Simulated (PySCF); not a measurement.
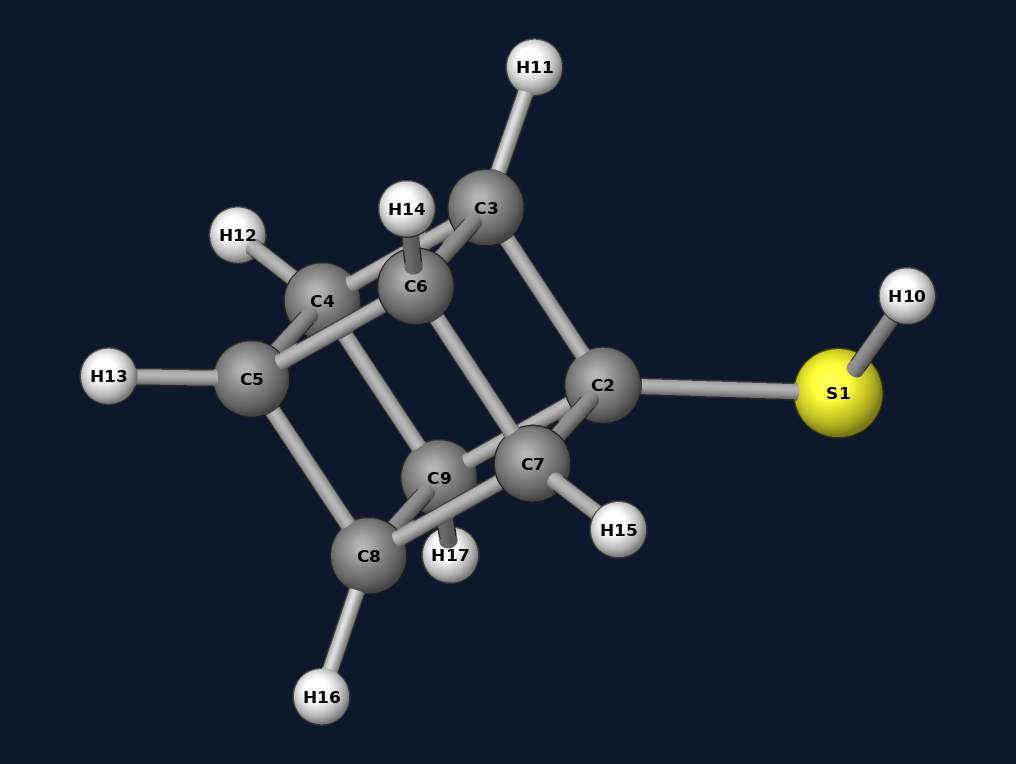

The questions are on isotropic NMR shieldings of the C atoms. Computed geometry: GFN2-xTB optimisation. No frequency run is at hand to confirm it as a minimum. Level of theory: GIAO PBE0/pcSseg-1 NMR shielding, non-relativistic, gas phase (PySCF 2.14.0).

Give the isotropic NMR shieldings of the C atoms atom by atom.

```csv
atom,σ (ppm)
C2,127.4
C3,132.8
C4,144.9
C5,140.8
C6,145.8
C7,132.8
C8,144.9
C9,140.0
```

Cost: the PBE0/pcSseg-1 NMR shielding run behind this (17 atoms in its input) needed 32 s (wall time) on one thread (processor not recorded).
